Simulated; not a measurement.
# The 3-layer silicene (AB) between two gates, part 2 of 4

How do the bands of the 3-layer silicene (AB) follow a displacement field between two gates?

Plane-wave DFT, PBE-D3(BJ), built-in PAW (the session's first sound run).

So far. Step 2 (Relaxing the slab): The lattice constant a goes from 3.870 to 3.822 Å.

**3. Gated layer, displacement field 0**

The slab is cut off from its images along the normal. Two sheets of opposite charge stand for the gates, so the stack stays neutral in a displacement field; barriers ahead of the sheets keep electrons from leaking to them. The uncharged case sets the zero.

The cell differs from the one that the last finished run ended in (c 45.650 → 44.267 Å).

The input, input.yaml:

```yaml
crystal:
  lattice:
    - [3.8217601887, 0.0, 0.0]
    - [-1.9108800943, 3.3097414106, 0.0]
    - [0.0, 0.0, 44.2669094951]
  atoms:
    - { symbol: Si, position: [0.6666666667, 0.3333333333, 0.4213079298] }
    - { symbol: Si, position: [0.3333333333, 0.6666666667, 0.4358777732] }
    - { symbol: Si, position: [0.0, 0.0, 0.4909910359] }
    - { symbol: Si, position: [0.6666666667, 0.3333333333, 0.5085670216] }
    - { symbol: Si, position: [0.6666666667, 0.3333333333, 0.5630673292] }
    - { symbol: Si, position: [0.3333333333, 0.6666666667, 0.5786920702] }
  periodic: [true, true, false]
  symmetry: { detect: true }
kpoints:
  mp_grid: { grid: [42, 42, 1] }
  band_path:
    path: [[0, 0, 0], [0.5, 0, 0], [0.33333333, 0.33333333, 0], [0, 0, 0]]
    npoints: 16
hamiltonian:
  xc: pbe
  dispersion: d3bj
scf:
  occupations: { method: fermi_dirac, width: 0.05 }
  convergence: { dr2_threshold: 1.0e-10 }
output:
  forces: true
  eigenvalues: true
  dos: { projected: true, e_range: [-3, 3], de: 0.01 }
  write_potential: true
  write_density: true
  volumetric_format: npy
  elf: true
external_charges:
  - { charge: 0, barrier: 10, axis: 3, height: 28.117, sigma: 0.25 }
  - { charge: 0, barrier: 10, axis: 3, height: 16.15, sigma: 0.25 }
```

On the command line:

```sh
> dft run input.yaml --threads 4 --pin off --max-ram 6144MiB --backend cpu --events-out ev --progress --plain --runs-dir out
```

Numbers of over 12 decimals in the logs are rounded to 6 here.

Output:

```text
[...]
Crystal: 6 atoms, lattice volume = 559.934 Å³
Basis set: ecut = 420 eV, 10935 PW (Γ), exchange–correlation on 54×54×600 points (8 copies of the dense FFT grid, shifted against one another)
Bands: 18, of which v1, the nominal top of the filled ones, is band 12 counted from 1 (11 counted from 0)
Symmetry: 6 space group operations
[...]
k-points: 169 of 1764 (time reversal used)
[...]
SCF iter   1: F=—  HF=-3813.479290 eV  |F-HF|=—  |Δ(HF+E_count)|=         —  Δρ=2.47e-3  dr2=5.71e-1  ethr=1.77e-3  ⟨swp⟩=14.9  Hψ=34594  notcnv=0
[...]
SCF iter  11: F=-3813.446995 eV  HF=-3813.446995 eV  |F-HF|=7.91e-11  |Δ(HF+E_count)|=   1.02e-9  Δρ=1.63e-8  dr2=2.24e-12  ethr=1.00e-12  ⟨swp⟩=17.1  Hψ=28574  notcnv=0
[...]
SCF 1 converged in 11 iterations: F = -3813.446995 eV  dr2 = 2.24e-12
[...]
NSCF: frozen V_eff on 49 k-points
WARN: The output density's exchange-correlation potential varies sharply where the density is thin. Do not read a vacuum level from v_tot or v_xc, or from such a field of the output density. On a cell that repeats whose density bears no net charge and no dipole along the vacuum's axis use v_es (v_loc + v_h of the components); under efield.dipole_correction with no amplitude use v_es + v_field, which holds any externa [...]
SCF converged after 11 iterations
Free energy (F): -3813.446995 eV
[...]
Internal energy: -3813.427401 eV  (E = F + TS)
E sigma→0 (E₀):  -3813.437198 eV
Entropy (-TS):   -0.019594 eV (-3.266 meV/atom)
Fermi energy:    -4.266377 eV
[...]
--- Forces (eV/Å), atoms and charges each counted from 1 ---
  atom   1  Si    -0.00000000     0.00000000     0.17248432
  atom   2  Si     0.00000000    -0.00000000     0.03911273
  atom   3  Si     0.00000000     0.00000000    -0.00447425
  atom   4  Si     0.00000000    -0.00000000     0.00847397
  atom   5  Si    -0.00000000     0.00000000    -0.03194858
  atom   6  Si    -0.00000000    -0.00000000    -0.18991504
  external charge   1     0.00000000     0.00000000     0.21129245
  external charge   2     0.00000000     0.00000000    -0.20502568
  max |Σ_I F_I| component, the external charges' with the atoms': 7.50e-8 eV/Å
--- Band table (eV; the first three rows and the last of 169) ---
  k-point 0: bands = [... 8 lower, -5.1045, -5.0108, -4.6316, -4.6316, -2.8383, -2.0859, -1.7615, -1.5224, ... 2 higher]
  k-point 1: bands = [... 8 lower, -5.1154, -5.0038, -4.6726, -4.6383, -2.8160, -2.0432, -1.7297, -1.5420, ... 2 higher]
  k-point 2: bands = [... 8 lower, -5.1496, -5.0501, -4.7561, -4.6595, -2.7714, -1.9463, -1.6710, -1.5410, ... 2 higher]
  k-point 168: bands = [... 8 lower, -8.3535, -6.7827, -4.9594, -4.7217, -4.3841, -4.0383, -0.8038, -0.7303, ... 2 higher]
```

It took 82 s on 4 threads of Arm Neoverse V1, shared host; peak memory 1.9 GiB; 5.3 min of CPU time.

Numbers from this step:

```
energy at zero smearing                                                             : -3813.4372 eV
potential beyond the upper barrier and gate, less the barrier, from the Fermi level : 4.301 eV
```

Running mean over a fixed 2.5 Å (it still follows the layers) of the planar mean; beyond a gate it holds the 10 eV model barrier. Table of electron's electrostatic potential energy less the Fermi level by z:

```
z (Å)  electron's electrostatic potential energy less the Fermi level (eV)
  5.0                                                                 14.2
  7.5                                                                 14.2
 10.0                                                                 14.2
 12.5                                                                 14.2
 15.0                                                                 13.6
 17.5                                                                0.198
 20.0                                                                -4.31
 22.5                                                                -6.03
 25.0                                                                -6.35
 27.5                                                                 5.98
 30.0                                                                 14.3
 32.5                                                                 14.3
 35.0                                                                 14.3
 37.5                                                                 14.3
 40.0                                                                 14.3
```

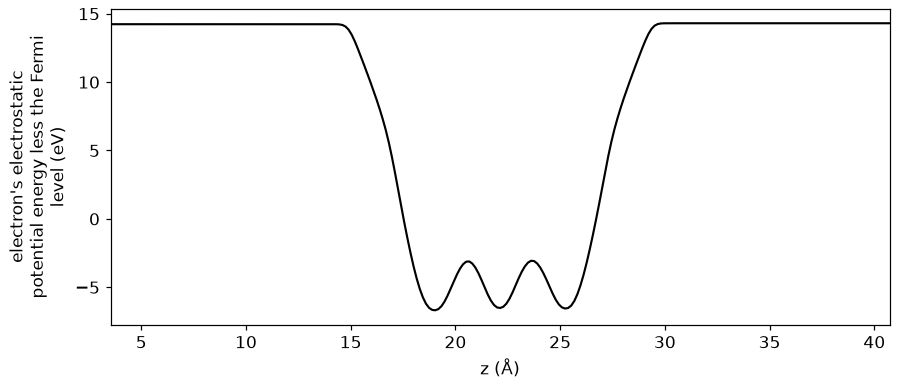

Electron's electrostatic potential energy less the Fermi level against z.

The density of states has structure finer than the step of the table below, so its rows give means over 0.25 eV, whole bins alone (the curve runs from -3 to 1.99 eV). Peaks (eV: height): -2.680: 4.49, -2.520: 9.86, -1.540: 4.87, -0.520: 3.65, -0.490: 4.13, 0.440: 4.50, 1.060: 3.92.

Table of density of states by energy, zero at the Fermi level; means over each step:

```
energy (eV)  density of states (states/eV a cell)
      -2.75                                  3.96
      -2.50                                  4.40
      -2.25                                  3.25
      -2.00                                  2.84
      -1.75                                  3.19
      -1.50                                  3.79
      -1.25                                  2.95
      -1.00                                  2.70
      -0.75                                  1.82
      -0.50                                  2.59
      -0.25                                  2.63
       0.00                                  2.30
       0.25                                  2.81
       0.50                                  2.30
       0.75                                  1.87
       1.00                                  2.50
       1.25                                  1.66
       1.50                                  2.04
       1.75                                  1.45
```

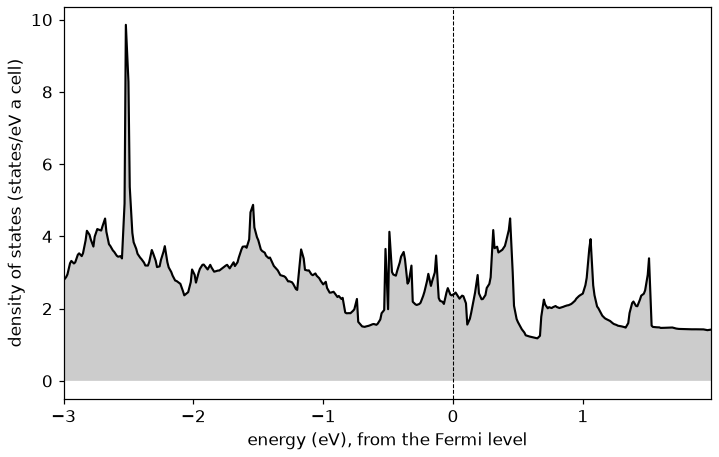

Density of states, plotted against energy.

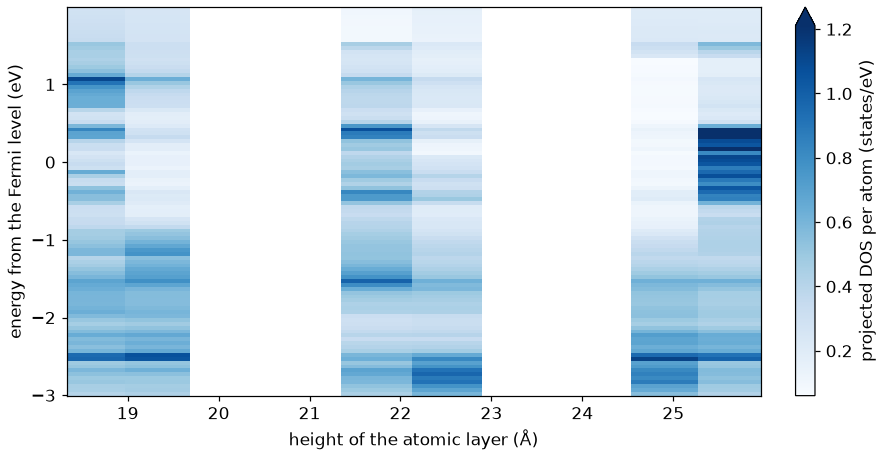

Projected DOS per atom over height of the atomic layer and energy from the Fermi level. Layers: Si Si Si Si Si Si from below.

The electronic bands at the labelled points (eV, zero at the Fermi level):

```
point  band 9  band 10  band 11  band 12  band 13  band 14  band 15  band 16
    Γ   -0.84    -0.74    -0.37    -0.37     1.43     2.18     2.50     2.74
    M   -2.29    -1.61    -1.60    -1.16    -0.06     0.67     1.35     2.04
    K   -4.09    -2.52    -0.69    -0.46    -0.12     0.23     3.46     3.54
    Γ   -0.84    -0.74    -0.37    -0.37     1.43     2.18     2.50     2.74
```

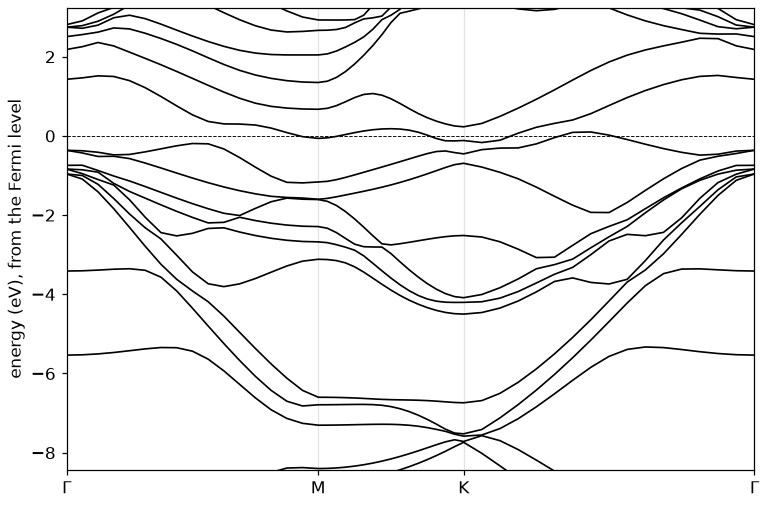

Electronic bands along the path.

Force by atom:

```
atom  x (eV/Å)  y (eV/Å)  z (eV/Å)   size
 Si1     0.000     0.000     0.172  0.172
 Si2     0.000     0.000     0.039  0.039
 Si3     0.000     0.000    -0.004  0.004
 Si4     0.000     0.000     0.008  0.008
 Si5     0.000     0.000    -0.032  0.032
 Si6     0.000     0.000    -0.190  0.190
```

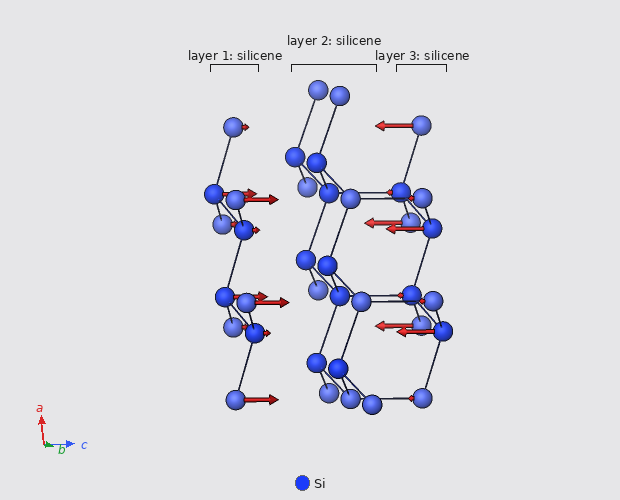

Force as arrows, the longest 0.190 eV/Å. 2×1×1 cells are drawn. Some periodic images of atoms are drawn too.

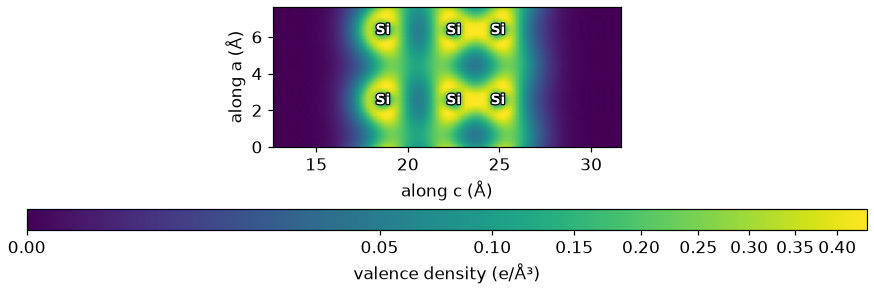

Valence density in the ca plane at fractional y = 0.333, with atoms of Si within 0.2 Å of it. It is the smooth field of the valence electrons, not physical close to the nuclei. The colour scale is stretched toward low values. The far vacuum is left out of the map.

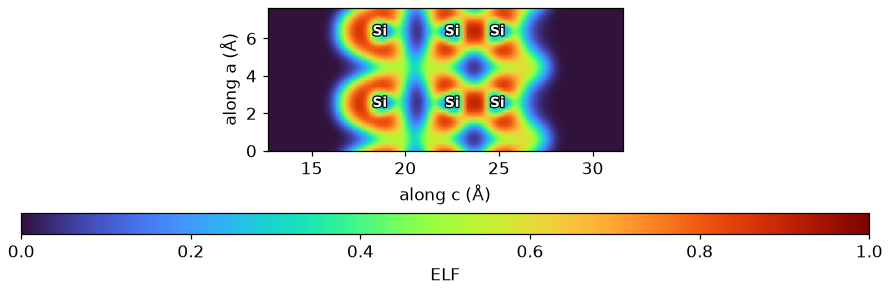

ELF in the ca plane at fractional y = 0.333, with atoms of Si within 0.2 Å of it. It is the smooth field of the valence electrons, not physical close to the nuclei. The far vacuum is left out of the map.

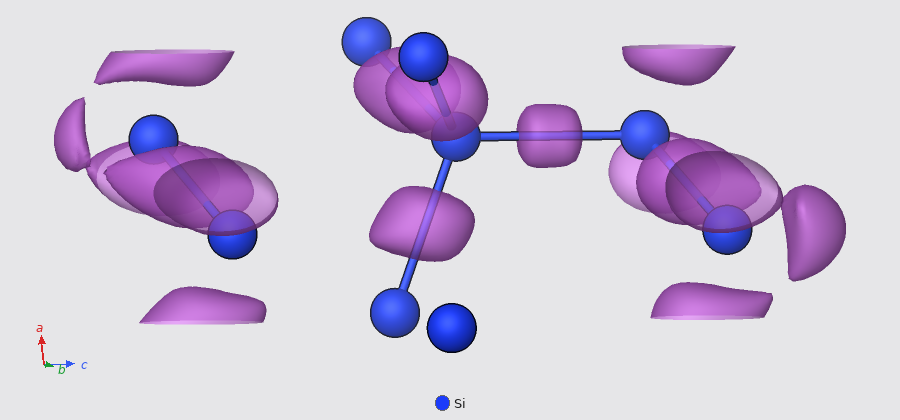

Surface of ELF = 0.85. Bonds to atoms that aren't drawn are left out.

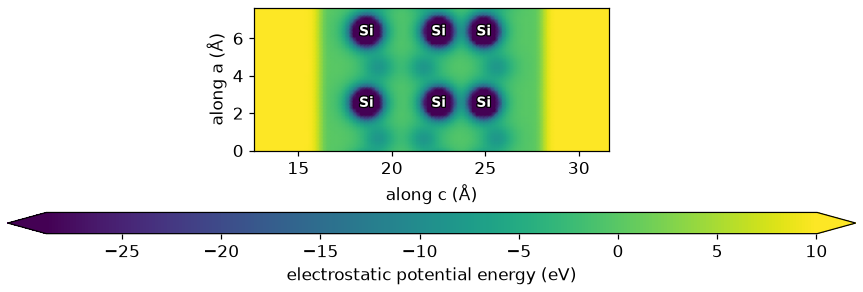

Electrostatic potential energy in the ca plane at fractional y = 0.333, with atoms of Si within 0.2 Å of it. With pseudopotentials it is smooth inside the atoms' cores, unlike the true potential. The far vacuum is left out of the map.

There is no gap.

**4. Gated layer, displacement field 1.81 V/nm**

Changes to input.yaml since step 3:

```diff
@@ -28,3 +28,2 @@
   eigenvalues: true
-  dos: { projected: true, e_range: [-3, 3], de: 0.01 }
   write_potential: true
@@ -32,5 +31,6 @@
   volumetric_format: npy
-  elf: true
 external_charges:
   - { charge: 0, barrier: 10, axis: 3, height: 28.117, sigma: 0.25 }
+  - { charge: -0.012649, axis: 3, height: 29.617, sigma: 0.33 }
   - { charge: 0, barrier: 10, axis: 3, height: 16.15, sigma: 0.25 }
+  - { charge: 0.012649, axis: 3, height: 14.65, sigma: 0.33 }
```

Output:

```text
[...]
Crystal: 6 atoms, lattice volume = 559.934 Å³
Basis set: ecut = 420 eV, 10935 PW (Γ), exchange–correlation on 54×54×600 points (8 copies of the dense FFT grid, shifted against one another)
Bands: 18, of which v1, the nominal top of the filled ones, is band 12 counted from 1 (11 counted from 0)
Symmetry: 6 space group operations
[...]
k-points: 169 of 1764 (time reversal used)
[...]
SCF iter   1: F=—  HF=-3814.223834 eV  |F-HF|=—  |Δ(HF+E_count)|=         —  Δρ=2.02e-2  dr2=3.28e0  ethr=3.10e-3  ⟨swp⟩=14.9  Hψ=35312  notcnv=0
[...]
SCF iter  12: F=-3813.440262 eV  HF=-3813.440262 eV  |F-HF|=4.04e-10  |Δ(HF+E_count)|=   1.05e-9  Δρ=2.11e-8  dr2=6.92e-12  ethr=1.00e-12  ⟨swp⟩=19.0  Hψ=30301  notcnv=0
[...]
SCF 1 converged in 12 iterations: F = -3813.440262 eV  dr2 = 6.92e-12
[...]
SCF converged after 12 iterations
Free energy (F): -3813.440262 eV
[...]
Internal energy: -3813.420791 eV  (E = F + TS)
E sigma→0 (E₀):  -3813.430527 eV
Entropy (-TS):   -0.019471 eV (-3.245 meV/atom)
Fermi energy:    -4.258923 eV
[...]
--- Forces (eV/Å), atoms and charges each counted from 1 ---
  atom   1  Si    -0.00000000     0.00000000     0.17417154
  atom   2  Si     0.00000000    -0.00000000     0.04485220
  atom   3  Si    -0.00000000     0.00000000    -0.00447141
  atom   4  Si    -0.00000000    -0.00000000     0.00983853
  atom   5  Si     0.00000000     0.00000000    -0.01775773
  atom   6  Si     0.00000000    -0.00000000    -0.19270635
  external charge   1     0.00000000     0.00000000     0.20117162
  external charge   2     0.00000000     0.00000000    -0.00114742
  external charge   3     0.00000000     0.00000000    -0.21509254
  external charge   4     0.00000000     0.00000000     0.00114102
  max |Σ_I F_I| component, the external charges' with the atoms': 5.38e-7 eV/Å
--- Band table (eV; the first three rows and the last of 169) ---
  k-point 0: bands = [... 8 lower, -5.1024, -5.0039, -4.6285, -4.6285, -2.8369, -2.0839, -1.7570, -1.5193, ... 2 higher]
  k-point 1: bands = [... 8 lower, -5.1134, -4.9982, -4.6692, -4.6352, -2.8144, -2.0409, -1.7254, -1.5396, ... 2 higher]
  k-point 2: bands = [... 8 lower, -5.1478, -5.0459, -4.7517, -4.6564, -2.7694, -1.9436, -1.6676, -1.5392, ... 2 higher]
  k-point 168: bands = [... 8 lower, -8.3521, -6.7789, -4.9566, -4.7171, -4.3954, -4.0315, -0.7948, -0.7214, ... 2 higher]
```

Run time: 86 s. Hardware: 4 threads; peak memory 1.8 GiB; 5.6 min of CPU time.

Numbers from this step:

| Property | Result |
| --- | --- |
| energy at zero smearing | -3813.4305 eV |
| potential beyond the upper barrier and gate, less the barrier, from the Fermi level | 4.790 eV |

Electronic bands along the path, in eV, zero at the Fermi level:

```
point  band 9  band 10  band 11  band 12  band 13  band 14  band 15  band 16
    Γ   -0.84    -0.74    -0.37    -0.37     1.42     2.17     2.50     2.74
    M   -2.30    -1.61    -1.60    -1.18    -0.07     0.67     1.34     2.04
    K   -4.09    -2.52    -0.70    -0.46    -0.14     0.23     3.46     3.54
    Γ   -0.84    -0.74    -0.37    -0.37     1.42     2.17     2.50     2.74
```

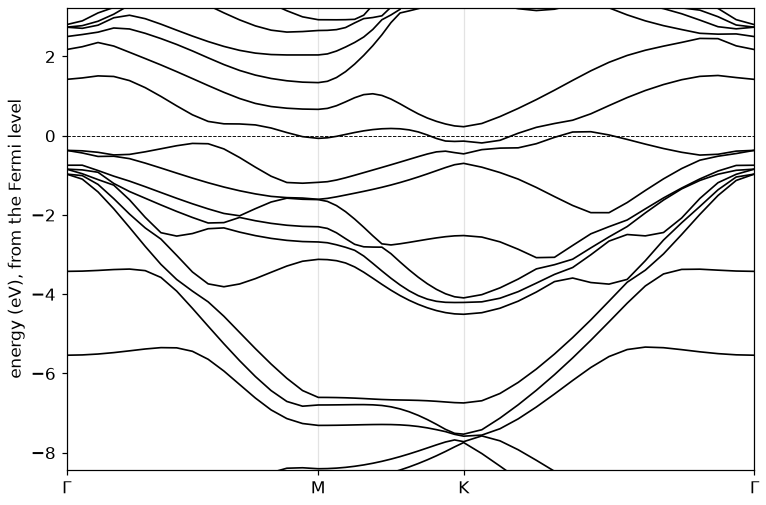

Electronic bands along the path.

Force by atom:

```
atom  x (eV/Å)  y (eV/Å)  z (eV/Å)   size
 Si1     0.000     0.000     0.174  0.174
 Si2     0.000     0.000     0.045  0.045
 Si3     0.000     0.000    -0.004  0.004
 Si4     0.000     0.000     0.010  0.010
 Si5     0.000     0.000    -0.018  0.018
 Si6     0.000     0.000    -0.193  0.193
```

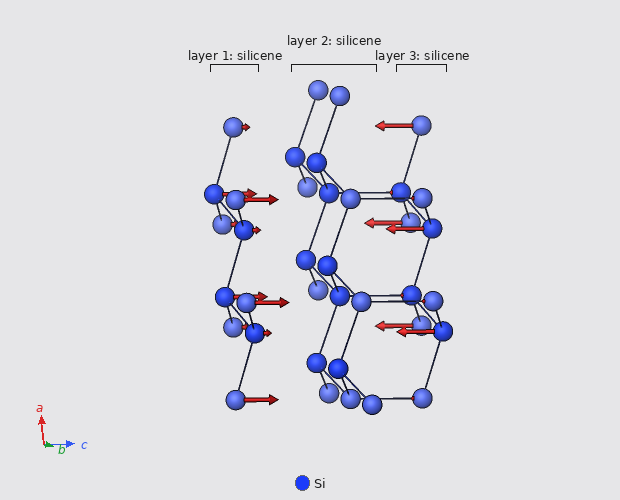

Force as arrows, the longest 0.193 eV/Å. 2×1×1 cells are drawn. Some periodic images of atoms are drawn too.

There is no gap.

**5. Gated layer, displacement field -1.81 V/nm**

Changes to input.yaml since step 4:

```diff
@@ -33,4 +33,4 @@
   - { charge: 0, barrier: 10, axis: 3, height: 28.117, sigma: 0.25 }
-  - { charge: -0.012649, axis: 3, height: 29.617, sigma: 0.33 }
+  - { charge: 0.012649, axis: 3, height: 29.617, sigma: 0.33 }
   - { charge: 0, barrier: 10, axis: 3, height: 16.15, sigma: 0.25 }
-  - { charge: 0.012649, axis: 3, height: 14.65, sigma: 0.33 }
+  - { charge: -0.012649, axis: 3, height: 14.65, sigma: 0.33 }
```

Output:

```text
[...]
Crystal: 6 atoms, lattice volume = 559.934 Å³
Basis set: ecut = 420 eV, 10935 PW (Γ), exchange–correlation on 54×54×600 points (8 copies of the dense FFT grid, shifted against one another)
Bands: 18, of which v1, the nominal top of the filled ones, is band 12 counted from 1 (11 counted from 0)
Symmetry: 6 space group operations
[...]
k-points: 169 of 1764 (time reversal used)
[...]
--- Band table (eV; the first three rows and the last of 169) ---
  k-point 0: bands = [... 8 lower, -5.1092, -5.0205, -4.6371, -4.6371, -2.8424, -2.0906, -1.7686, -1.5279, ... 2 higher]
  k-point 1: bands = [... 8 lower, -5.1199, -5.0120, -4.6784, -4.6438, -2.8201, -2.0482, -1.7366, -1.5470, ... 2 higher]
  k-point 2: bands = [... 8 lower, -5.1538, -5.0567, -4.7630, -4.6651, -2.7761, -1.9517, -1.6769, -1.5453, ... 2 higher]
  k-point 168: bands = [... 8 lower, -8.3574, -6.7890, -4.9648, -4.7288, -4.3754, -4.0474, -0.8155, -0.7421, ... 2 higher]
[key lines of the parts left out:]
SCF converged after 12 iterations
Free energy (F): -3813.442017 eV
Fermi energy:    -4.276393 eV
```

The job ended after 86 s (4 threads; peak memory 1.8 GiB).

There is no gap.

[end of part 2 of 4]

[Logs are printed without paths, hosts, clocks, repeated set-up lines and the standing remarks that a program may print on its own settings, such as how far it seeks lower states.]

[Hosts, paths, dates, database ids (printed as entryN), source tags and the programs' standing remarks are cut or masked in the printed files.]

[Maps of the electrostatic potential energy from the program leave out the sawtooth potential of an applied field or a dipole correction, so their vacuum need not be flat; planar profiles and work functions include it.]
